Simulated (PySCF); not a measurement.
**C2H9OPSi2: density, localisation and related maps**

Input

```
{"job": {"kind": "uv", "xc": "CAM-B3LYP", "basis": "def2-SVPD", "dynamic": true, "nstates": 6, "ntriplets": 0}, "charge": 0, "multiplicity": 1}
O      2.481651    -0.722128    -1.355174
Si     1.435364    -0.570430    -0.065224
C     -0.281982    -1.006401    -0.712069
C     -1.377613    -0.258168     0.057981
Si    -0.896611     1.571660     0.186789
P      1.312304     1.570687     0.713112
H      3.404752    -0.508995    -1.190679
H      1.865940    -1.448318     1.070740
H     -0.434624    -2.098561    -0.697154
H     -0.283631    -0.709532    -1.776287
H     -1.466784    -0.648290     1.087631
H     -2.369320    -0.383298    -0.408641
H     -1.695681     2.325764     1.200204
H     -1.050101     2.240156    -1.142800
H      1.068727     1.131043     2.052773
```

Command:

```sh
OMP_NUM_THREADS=1 python probes_run.py task.json out
```

Geometry: PBE0-D3(BJ)/def2-SVP.

The calculation used CAM-B3LYP/def2-SVPD, SCF density, gas phase (PySCF).

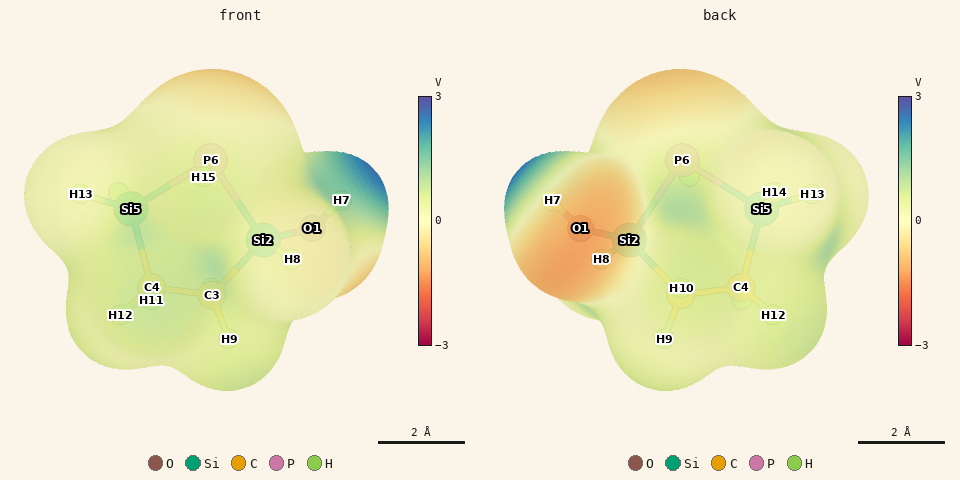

Figure 1. The electrostatic potential painted on the density surface at 0.002 e/bohr³, seen from the front and from behind; the colour scale runs from red (negative) to blue (positive).

> Describe the electrostatic potential map.

The most negative region (about −1.3 V) lies over O1, the most positive (about +2.5 V) over H7. O1 is a likely acceptor of a hydrogen bond.

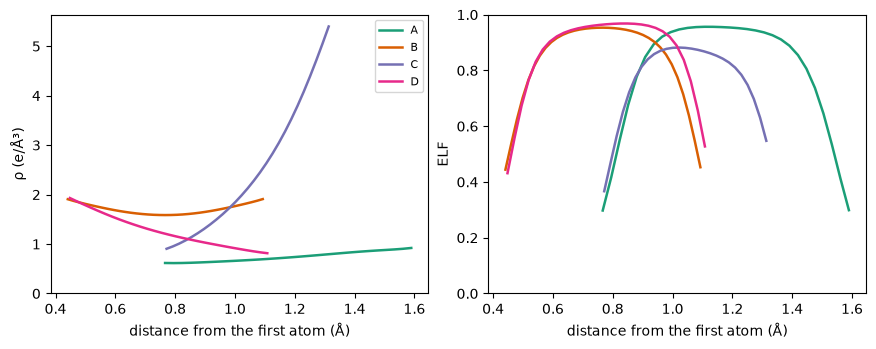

Figure 2. Total electron density and electron localisation function along straight lines between neighbouring atoms. The curves leave out the atomic cores.

> Which curve belongs to which contact (C–C, C–Si, Si–O and Si–P)? The first atom named is at distance zero.

Curve A: Si–P (2.27 Å): ρ at the midpoint is about 0.71 e/Å³, with its minimum of 0.61 e/Å³ about 0.8 Å from Si; the ELF peaks at about 0.95 between the atoms, as expected for a covalent bond. Curve B: C–C (1.53 Å): ρ at the midpoint is about 1.6 e/Å³; the ELF peaks at about 0.95 between the atoms (a shared electron pair). Curve C: Si–O (1.67 Å): the density is about 1.1 e/Å³ at the midpoint; the ELF peaks at about 0.90 between the atoms, as expected for a polar covalent bond. Curve D: C–Si (1.89 Å): ρ is about 0.98 e/Å³ halfway; the ELF peaks at about 0.95 between the atoms, as expected for a covalent bond.

Cost: the TDDFT CAM-B3LYP/def2-SVPD run behind this (15 atoms in its input) took 32 s on one thread of Intel Xeon Platinum 8581C, with a peak memory of 1 GiB. The host was shared, so the time is rough.
